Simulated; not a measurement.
# Sn wire along [110], 8 atoms a period, H-terminated: bands under strain, part 2 of 3

Wanted: the relaxed geometry and the bands of the Sn wire along [110], 8 atoms a period, H-terminated.

DFT PBE, plane waves, PAW; relaxation of a wire's period (the session's first sound run).

So far. Step 2 (Relaxing the period): The cell's length comes to 4.703 Å with spin left out.

### Step 3. The perfect wire

This step: DFT PBE, plane waves, PAW; bands of a perfect wire.

At the relaxed period the bands are computed along the axis; those that cross an energy going forward count the channels that a perfect wire would open there.

File input.yaml:

```yaml
crystal:
  lattice:
    - [17.133, 0.0, 0.0]
    - [0.0, 14.36, 0.0]
    - [0.0, 0.0, 4.70283791]
  atoms:
    - { symbol: H, position: [0.200923156, 0.596639096, 0.0] }
    - { symbol: Sn, position: [0.261570074, 0.5, 0.0] }
    - { symbol: Sn, position: [0.546705543, 0.659238952, 0.0] }
    - { symbol: H, position: [0.605547257, 0.758073466, 0.0] }
    - { symbol: Sn, position: [0.645178087, 0.5, 0.0] }
    - { symbol: Sn, position: [0.354821913, 0.5, 0.5] }
    - { symbol: H, position: [0.394452743, 0.241926534, 0.5] }
    - { symbol: H, position: [0.394452743, 0.758073466, 0.5] }
    - { symbol: Sn, position: [0.453294457, 0.340761048, 0.5] }
    - { symbol: Sn, position: [0.453294457, 0.659238952, 0.5] }
    - { symbol: Sn, position: [0.738429926, 0.5, 0.5] }
    - { symbol: H, position: [0.799076844, 0.403360904, 0.5] }
    - { symbol: H, position: [0.799076844, 0.596639096, 0.5] }
    - { symbol: H, position: [0.200923156, 0.403360904, 0.0] }
    - { symbol: Sn, position: [0.546705543, 0.340761048, 0.0] }
    - { symbol: H, position: [0.605547257, 0.241926534, 0.0] }
kpoints:
  mp_grid: { grid: [1, 1, 18] }
  band_path: { path: ["Γ", Z], npoints: 90 }
scf:
  occupations: { method: fermi_dirac, width: 0.05 }
hamiltonian:
  xc: pbe
output:
  dos: { e_range: [-5, 4] }
  write_potential: true
  write_density: true
  volumetric_format: npy
```

The run is started by

```sh
dft run input.yaml --threads 4 --pin off --max-ram 16384MiB --backend cpu --events-out ev --progress --plain --runs-dir out
```

Numbers of over 12 decimals in the logs are rounded to 6 here.

The log of the run:

```text
[...]
Crystal: 16 atoms, lattice volume = 1157.039 Å³
Basis set: ecut = 420 eV, 22589 PW (Γ)
Bands: 76, of which v1, the nominal top of the filled ones, is band 60 counted from 1 (59 counted from 0)
Symmetry: 8 space group operations
[...]
k-points: 10 of 18
[...]
SCF iter   1: F=—  HF=-48317.244023 eV  |F-HF|=—  |Δ(HF+E_count)|=         —  Δρ=1.09e-3  dr2=2.69e-2  ethr=1.77e-3  ⟨swp⟩=9.2  Hψ=3572  notcnv=0  defer=22
[...]
SCF iter   8: F=-48317.248983 eV  HF=-48317.248983 eV  |F-HF|=4.92e-8  |Δ(HF+E_count)|=   4.04e-7  Δρ=1.02e-6  dr2=1.77e-8  ethr=8.33e-11  ⟨swp⟩=14.1  Hψ=3016  notcnv=0
SCF 1 converged in 8 iterations: F = -48317.248983 eV  dr2 = 1.77e-8
[...]
NSCF: frozen V_eff on 91 k-points
WARN: The output density's exchange-correlation potential varies sharply where the density is thin. Do not read a vacuum level from v_tot or v_xc, or from such a field of the output density. On a cell that repeats whose density bears no net charge and no dipole along the vacuum's axis use v_es (v_loc + v_h of the components); under efield.dipole_correction with no amplitude use v_es + v_field, which holds any externa [...]
SCF converged after 8 iterations
Free energy (F): -48317.248983 eV
[...]
Internal energy: -48317.248983 eV  (E = F + TS)
E sigma→0 (E₀):  -48317.248983 eV
Entropy (-TS):   -0.000000 eV (-0.000 meV/atom)
Fermi energy:    -1.307244 eV
[...]
--- Band table (eV; the first three rows and the last of 10) ---
  k-point 0: bands = [... 56 lower, -2.9078, -2.6298, -2.5208, -1.9695, -0.6371, -0.5350, -0.4804, -0.2517, ... 12 higher]
  k-point 1: bands = [... 56 lower, -3.0232, -2.6714, -2.6563, -2.1888, -0.4024, -0.3466, -0.3175, -0.0903, ... 12 higher]
  k-point 2: bands = [... 56 lower, -3.1017, -2.9751, -2.7083, -2.5941, 0.0228, 0.0554, 0.0725, 0.3357, ... 12 higher]
  k-point 9: bands = [... 56 lower, -3.3780, -3.3780, -3.3529, -3.3529, 0.3208, 0.3208, 0.7395, 0.7395, ... 12 higher]
```

Run time: 1.7 min. Hardware: 4 threads of Arm Neoverse V1, shared host; peak memory 4.4 GiB.

In the SCF lines HF is the Harris–Foulkes energy and dr2 the Hartree energy of the density residual, in eV; the loop may stop once dr2 is under the threshold and the program's other checks hold. Hψ counts applications of the Hamiltonian.

This step gave:

| Item | Value |
| --- | --- |
| band gap | 1.332 eV |

Electronic bands along the path, in eV, zero at the Fermi level; v1 is the highest filled band, c1 the lowest empty one:

```
point     v4     v3     v2     v1    c1    c2    c3    c4
    Γ  -1.60  -1.32  -1.21  -0.66  0.67  0.77  0.83  1.06
    Z  -2.07  -2.07  -2.05  -2.05  1.63  1.63  2.05  2.05
```

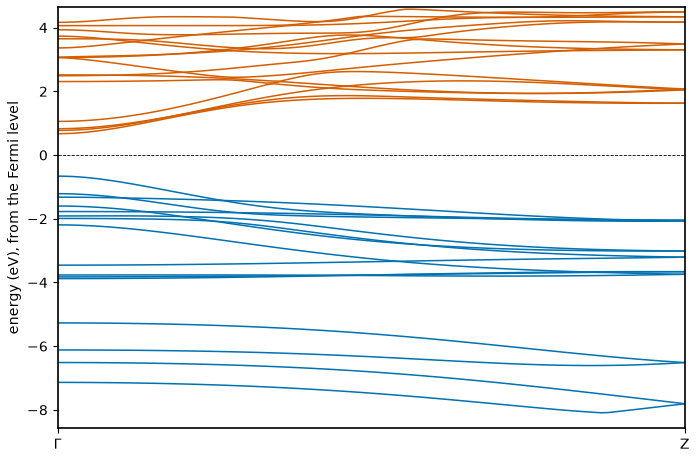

Electronic bands along the path; lines of filled and empty bands in two colours.

The gap is 1.33 eV, with spin left out.

The path shows a direct gap of 1.33 eV (valence top at Γ, conduction bottom at Γ).

### Step 4. Strain along the wire, period over the relaxed period 0.96, k-mesh 1×1×14

This step: DFT PBE, plane waves, PAW; relaxation at a fixed period.

The period is set to 0.96 times the relaxed one and the atoms relax within it: strain changes bond lengths and angles, which shifts the bands against each other. Against the first PBE run of this kind, the mesh along the wire has 14 points against 18.

The cell differs from the one that the last finished run ended in (c 4.703 → 4.515 Å).

Edit input.yaml of step 3 so:

```diff
@@ -4,3 +4,3 @@
     - [0.0, 14.36, 0.0]
-    - [0.0, 0.0, 4.70283791]
+    - [0.0, 0.0, 4.5147243936]
   atoms:
@@ -23,3 +23,3 @@
 kpoints:
-  mp_grid: { grid: [1, 1, 18] }
+  mp_grid: { grid: [1, 1, 14] }
   band_path: { path: ["Γ", Z], npoints: 90 }
@@ -29,6 +29,6 @@
   xc: pbe
+relax:
+  max_steps: 40
+  f_tol: 0.02
 output:
-  dos: { e_range: [-5, 4] }
-  write_potential: true
-  write_density: true
-  volumetric_format: npy
+  stress: true
```

The log of the run:

```text
Warning: output.stress: scf.convergence.dr2_threshold = 1e-7 eV (the SCF's general default) is looser than the 1.6e-9 eV advised for a printed stress (1e-10 eV for each atom of the cell: 16). What an SCF threshold leaves in a stress goes as its square root, and in the free energy as the threshold itself, and one threshold admits the most on a small cell: [figures from the program's tests cut] Every solve of this run  [...]
[...]
Crystal: 16 atoms, lattice volume = 1110.757 Å³
Basis set: ecut = 420 eV, 21713 PW (Γ), exchange–correlation on 240×192×64 points (8 copies of the dense FFT grid, shifted against one another)
Bands: 76, of which v1, the nominal top of the filled ones, is band 60 counted from 1 (59 counted from 0)
Symmetry: 8 space group operations
[...]
k-points: 8 of 14
[...]
SCF iter   1: F=—  HF=-48317.078770 eV  |F-HF|=—  |Δ(HF+E_count)|=         —  Δρ=1.01e-3  dr2=2.33e-2  ethr=1.77e-3  ⟨swp⟩=9.9  Hψ=2909  notcnv=0  defer=8
[...]
SCF iter   6: F=-48317.084315 eV  HF=-48317.084314 eV  |F-HF|=8.56e-7  |Δ(HF+E_count)|=   6.10e-6  Δρ=8.97e-6  dr2=2.22e-6  ethr=8.33e-9  ⟨swp⟩=5.2  Hψ=1832  notcnv=0
SCF 1 converged in 6 iterations: F = -48317.084315 eV  dr2 = 2.22e-6
[...]
relax step   1: F+E_penalty+E_count = -48317.08431460 eV  Δ(F+E_penalty+E_count) = +0.000e0 eV  max|allowed force component| = 4.308e-1 eV/Å  Δτ_max = 0.0000 Å  (6 SCF iters, dr2 threshold 1.00e-5 eV, accepted)
[...]
SCF iter   6: F=-48316.857922 eV  HF=-48316.857919 eV  |F-HF|=2.60e-6  |Δ(HF+E_count)|=   3.67e-5  Δρ=1.52e-5  dr2=3.12e-6  ethr=9.67e-9  ⟨swp⟩=5.1  Hψ=2146  notcnv=0
SCF 2 converged in 6 iterations: F = -48316.857922 eV  dr2 = 3.12e-6
[...]
relax step   2: F+E_penalty+E_count = -48316.85792153 eV  Δ(F+E_penalty+E_count) = +2.264e-1 eV  max|allowed force component| = 1.083e0 eV/Å  Δτ_max = 0.1946 Å  (6 SCF iters, dr2 threshold 1.16e-5 eV, rejected (line search))
SCF iter   1: F=—  HF=-48317.168589 eV  |F-HF|=—  |Δ(HF+E_count)|=         —  Δρ=5.02e-3  dr2=1.66e-1  ethr=1.54e-3  ⟨swp⟩=5.2  Hψ=1699  notcnv=0  defer=20
[...]
SCF iter   8: F=-48317.140169 eV  HF=-48317.140169 eV  |F-HF|=5.46e-9  |Δ(HF+E_count)|=   9.05e-8  Δρ=1.69e-6  dr2=3.50e-8  ethr=8.33e-11  ⟨swp⟩=5.5  Hψ=2053  notcnv=0
SCF 3 converged in 8 iterations: F = -48317.140169 eV  dr2 = 3.50e-8
relax step   3: F+E_penalty+E_count = -48317.14016856 eV  Δ(F+E_penalty+E_count) = -5.585e-2 eV  max|allowed force component| = 3.835e-2 eV/Å  Δτ_max = 0.0847 Å  (8 SCF iters, accepted)
[...]
relax step   4: F+E_penalty+E_count = -48317.13652688 eV  Δ(F+E_penalty+E_count) = +3.642e-3 eV  max|allowed force component| = 5.650e-2 eV/Å  Δτ_max = 0.0546 Å  (7 SCF iters, rejected (line search))
SCF iter   1: F=—  HF=-48317.142951 eV  |F-HF|=—  |Δ(HF+E_count)|=         —  Δρ=1.13e-3  dr2=9.82e-3  ethr=8.55e-5  ⟨swp⟩=3.8  Hψ=1068  notcnv=0  defer=68
[...]
SCF iter   7: F=-48317.140893 eV  HF=-48317.140893 eV  |F-HF|=5.40e-9  |Δ(HF+E_count)|=   2.20e-8  Δρ=1.10e-6  dr2=1.80e-8  ethr=8.33e-11  ⟨swp⟩=4.0  Hψ=1949  notcnv=0
SCF 5 converged in 7 iterations: F = -48317.140893 eV  dr2 = 1.80e-8
relax step   5: F+E_penalty+E_count = -48317.14089251 eV  Δ(F+E_penalty+E_count) = -7.240e-4 eV  max|allowed force component| = 2.794e-3 eV/Å  Δτ_max = 0.0136 Å  (7 SCF iters, accepted)
[...]
the band table was solved once a step of the walk had ended and its energy, with any forces and stress, was formed, with the checks that follow a solve (3527 applications of the Hamiltonian). They found nothing against the state; the energy, forces and stress were not computed again (output.eigenvalues in the input reference)
[...]
SCF converged after 7 iterations
Free energy (F): -48317.140893 eV
[...]
Internal energy: -48317.140892 eV  (E = F + TS)
E sigma→0 (E₀):  -48317.140892 eV
Entropy (-TS):   -0.000000 eV (-0.000 meV/atom)
Fermi energy:    -0.853507 eV
[...]
--- Forces (eV/Å), atoms counted from 1 ---
  atom   1  H      0.00032448     0.00048623     0.00000000
  atom   2  Sn    -0.00164816     0.00000000     0.00000000
  atom   3  Sn     0.00240257     0.00241332     0.00000000
  atom   4  H     -0.00279388    -0.00102638     0.00000000
  atom   5  Sn    -0.00079136     0.00000000     0.00000000
  atom   6  Sn     0.00079136     0.00000000     0.00000000
  atom   7  H      0.00279388     0.00102638     0.00000000
  atom   8  H      0.00279388    -0.00102638     0.00000000
  atom   9  Sn    -0.00240257    -0.00241332     0.00000000
  atom  10  Sn    -0.00240257     0.00241332     0.00000000
  atom  11  Sn     0.00164816     0.00000000     0.00000000
  atom  12  H     -0.00032448    -0.00048623     0.00000000
  atom  13  H     -0.00032448     0.00048623     0.00000000
  atom  14  H      0.00032448    -0.00048623     0.00000000
  atom  15  Sn     0.00240257    -0.00241332     0.00000000
  atom  16  H     -0.00279388     0.00102638     0.00000000
  max |Σ_I F_I| component: 4.34e-19 eV/Å
--- Stress (GPa, compression-positive) ---
       -0.001584       0.000000       0.000000
        0.000000       0.003907       0.000000
        0.000000       0.000000       0.784696
  P = ⅓ Tr σ = 0.2623 GPa (2.623 kbar)
--- Band table (eV; the first three rows and the last of 8) ---
  k-point 0: bands = [... 56 lower, -2.7860, -2.2038, -2.0850, -1.5381, -0.1633, -0.0341, -0.0040, 0.3167, ... 12 higher]
  k-point 1: bands = [... 56 lower, -2.9232, -2.3925, -2.3685, -1.9135, 0.1497, 0.2508, 0.2523, 0.6255, ... 12 higher]
  k-point 2: bands = [... 56 lower, -3.0807, -2.8805, -2.6418, -2.5290, 0.4960, 0.6312, 0.7266, 1.1757, ... 12 higher]
  k-point 7: bands = [... 56 lower, -3.3506, -3.3506, -3.2560, -3.2560, 0.3546, 0.3546, 0.8108, 0.8108, ... 12 higher]
--- Relaxed structure (5 steps of the walk, 3 accepted, 0 SCFs on fresh bases) ---
  F+E_penalty+E_count = -48317.14089251 eV   max|allowed force component| = 2.794e-3 eV/Å
  atoms:
    - { symbol: H, position: [0.196259, 0.596942, 0.0] }
    - { symbol: Sn, position: [0.256393, 0.5, 0.0] }
    - { symbol: Sn, position: [0.548806, 0.659328, 0.0] }
    - { symbol: H, position: [0.607102, 0.758469, 0.0] }
    - { symbol: Sn, position: [0.646226, 0.5, 0.0] }
    - { symbol: Sn, position: [0.353774, 0.5, 0.5] }
    - { symbol: H, position: [0.392898, 0.241531, 0.5] }
    - { symbol: H, position: [0.392898, 0.758469, 0.5] }
    - { symbol: Sn, position: [0.451194, 0.340672, 0.5] }
    - { symbol: Sn, position: [0.451194, 0.659328, 0.5] }
    - { symbol: Sn, position: [0.743607, 0.5, 0.5] }
    - { symbol: H, position: [0.803741, 0.403058, 0.5] }
    - { symbol: H, position: [0.803741, 0.596942, 0.5] }
    - { symbol: H, position: [0.196259, 0.403058, 0.0] }
    - { symbol: Sn, position: [0.548806, 0.340672, 0.0] }
    - { symbol: H, position: [0.607102, 0.241531, 0.0] }
```

The job ended after 2.3 min (4 threads; peak memory 4.3 GiB).

The steps of the relaxation:

```csv
step,energy less that of the first step (eV),largest force component (eV/Å)
1,0.0000,0.4308
2,0.2264,1.0828
3,-0.0559,0.0384
4,-0.0522,0.0565
5,-0.0566,0.0028
```

Relaxation steps 2, 4 were tried and not accepted.

The run keeps the 8 symmetry operations that it works with, so distortions that break them were not tested.

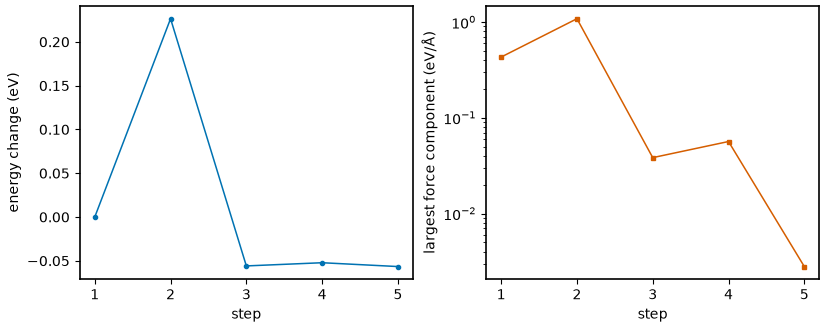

Energy and largest force along the relaxation.

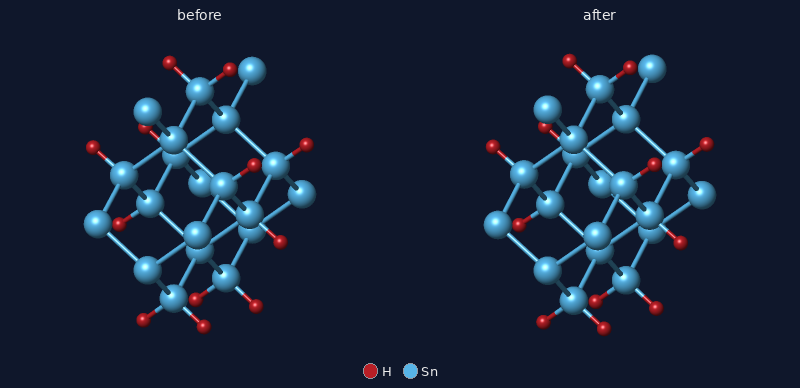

Before and after, at one scale.

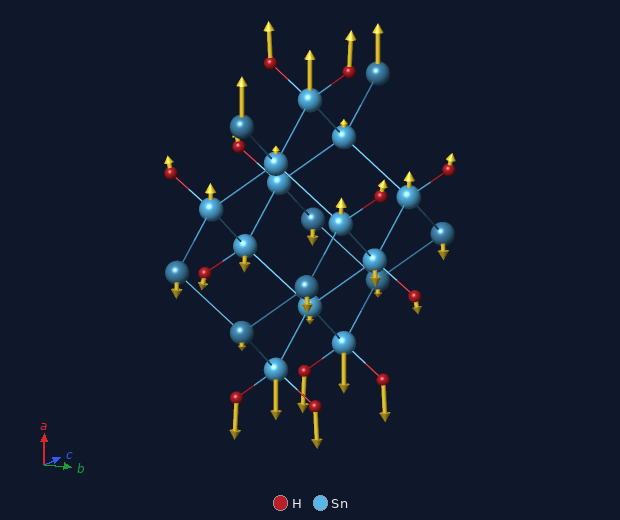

Displacements in the relaxation, exaggerated; the longest in the cell stands for 0.09 Å. Some periodic images of atoms are drawn too.

The atoms that moved most (Å):

| atom | dx | dy | dz | length |
| --- | --- | --- | --- | --- |
| Sn11 | 0.089 | 0.000 | 0.000 | 0.089 |
| Sn2 | -0.089 | 0.000 | 0.000 | 0.089 |
| H12 | 0.080 | -0.004 | 0.000 | 0.080 |
| H13 | 0.080 | 0.004 | 0.000 | 0.080 |
| H14 | -0.080 | -0.004 | 0.000 | 0.080 |
| H1 | -0.080 | 0.004 | 0.000 | 0.080 |
| Sn10 | -0.036 | 0.001 | 0.000 | 0.036 |
| Sn9 | -0.036 | -0.001 | 0.000 | 0.036 |

Final coordinates:

```xyz
16
Lattice="17.1330 0.0000 0.0000 0.0000 14.3600 0.0000 0.0000 0.0000 4.5147" Properties=species:S:1:pos:R:3
H     3.3625    8.5721    0.0000
Sn    4.3928    7.1800    0.0000
Sn    9.4027    9.4680    0.0000
H    10.4015   10.8916    0.0000
Sn   11.0718    7.1800    0.0000
Sn    6.0612    7.1800    2.2574
H     6.7315    3.4684    2.2574
H     6.7315   10.8916    2.2574
Sn    7.7303    4.8920    2.2574
Sn    7.7303    9.4680    2.2574
Sn   12.7402    7.1800    2.2574
H    13.7705    5.7879    2.2574
H    13.7705    8.5721    2.2574
H     3.3625    5.7879    0.0000
Sn    9.4027    4.8920    0.0000
H    10.4015    3.4684    0.0000
```

This step gave:

| Quantity | Value |
| --- | --- |
| band gap | 1.375 eV |

Electronic bands along the path, in eV, zero at the Fermi level; v1 is the highest filled band, c1 the lowest empty one:

```csv
point,v4,v3,v2,v1,c1,c2,c3,c4
Γ,-1.93,-1.35,-1.23,-0.68,0.69,0.82,0.85,1.17
Z,-2.50,-2.50,-2.40,-2.40,1.21,1.21,1.66,1.66
```

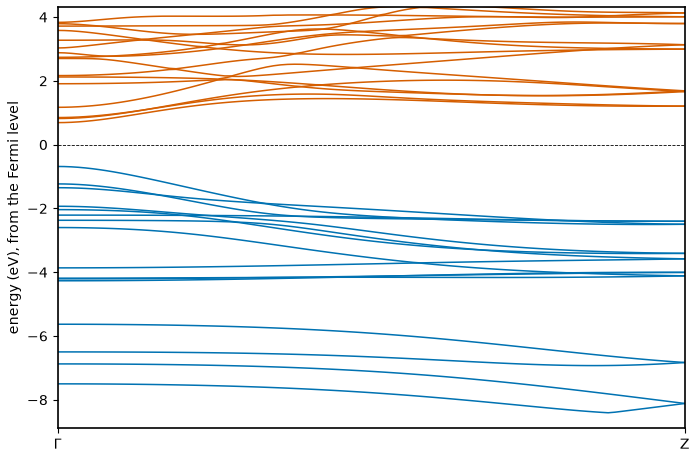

Electronic bands along the path; lines of filled and empty bands in two colours.

The gap is 1.37 eV, against 1.33 eV under PBE at the relaxed period.

### Step 5. Strain along the wire, period over the relaxed period 0.98, k-mesh 1×1×14

The period is set to 0.98 times the relaxed one and the atoms relax within it: strain changes bond lengths and angles, which shifts the bands against each other. Against the first PBE run of this kind, the mesh along the wire has 14 points against 18.

The cell differs from the one that the last finished run ended in (c 4.515 → 4.609 Å).

Edit input.yaml of step 4 so:

```diff
@@ -4,3 +4,3 @@
     - [0.0, 14.36, 0.0]
-    - [0.0, 0.0, 4.5147243936]
+    - [0.0, 0.0, 4.6087811518]
   atoms:
```

The log of the run:

```text
[...]
Crystal: 16 atoms, lattice volume = 1133.898 Å³
Basis set: ecut = 420 eV, 22157 PW (Γ), exchange–correlation on 240×192×64 points (8 copies of the dense FFT grid, shifted against one another)
Bands: 76, of which v1, the nominal top of the filled ones, is band 60 counted from 1 (59 counted from 0)
Symmetry: 8 space group operations
[...]
- { symbol: H, position: [0.393598, 0.758036, 0.5] }
    - { symbol: Sn, position: [0.452273, 0.340844, 0.5] }
    - { symbol: Sn, position: [0.452273, 0.659156, 0.5] }
    - { symbol: Sn, position: [0.740891, 0.500000, 0.5] }
    - { symbol: H, position: [0.801235, 0.403153, 0.5] }
    - { symbol: H, position: [0.801235, 0.596847, 0.5] }
    - { symbol: H, position: [0.198765, 0.403153, 0] }
    - { symbol: Sn, position: [0.547727, 0.340844, 0] }
    - { symbol: H, position: [0.606402, 0.241964, 0] }
[key lines of the parts left out:]
SCF converged after 8 iterations
Free energy (F): -48317.223576 eV
Fermi energy:    -1.085019 eV
P = ⅓ Tr σ = 0.1302 GPa (1.302 kbar)
```

Run time: 1.9 min. Hardware: 4 threads; peak memory 4.4 GiB.

The steps of the relaxation:

```
step  energy less that of the first step (eV)  largest force component (eV/Å)
   1                                   0.0000                          0.2058
   2                                   0.0814                          0.6431
   3                                  -0.0133                          0.0110
```

Relaxation step 2 was tried and not accepted.

The run keeps the 8 symmetry operations that it works with, so distortions that break them were not tested.

The atoms that moved most (Å):

```
atom      dx      dy     dz  length
 Sn2  -0.042   0.000  0.000   0.042
Sn11   0.042   0.000  0.000   0.042
 H13   0.037   0.003  0.000   0.037
 H12   0.037  -0.003  0.000   0.037
  H1  -0.037   0.003  0.000   0.037
 H14  -0.037  -0.003  0.000   0.037
 Sn9  -0.018   0.001  0.000   0.018
Sn10  -0.018  -0.001  0.000   0.018
```

Final coordinates:

```xyz
16
Lattice="17.1330 0.0000 0.0000 0.0000 14.3600 0.0000 0.0000 0.0000 4.6088" Properties=species:S:1:pos:R:3
H     3.4054    8.5707    0.0000
Sn    4.4393    7.1800    0.0000
Sn    9.3842    9.4655    0.0000
H    10.3895   10.8854    0.0000
Sn   11.0628    7.1800    0.0000
Sn    6.0702    7.1800    2.3044
H     6.7435    3.4746    2.3044
H     6.7435   10.8854    2.3044
Sn    7.7488    4.8945    2.3044
Sn    7.7488    9.4655    2.3044
Sn   12.6937    7.1800    2.3044
H    13.7276    5.7893    2.3044
H    13.7276    8.5707    2.3044
H     3.4054    5.7893    0.0000
Sn    9.3842    4.8945    0.0000
H    10.3895    3.4746    0.0000
```

The gap is 1.37 eV, against 1.33 eV under PBE at the relaxed period.

(Part 2 of 3 ends here.)

[Logs are printed without paths, hosts, clocks, repeated set-up lines and the standing remarks that a program may print on its own settings, such as how far it seeks lower states.]

[Hosts, paths, dates, database ids (printed as entryN), source tags and the programs' standing remarks are cut or masked in the printed files.]
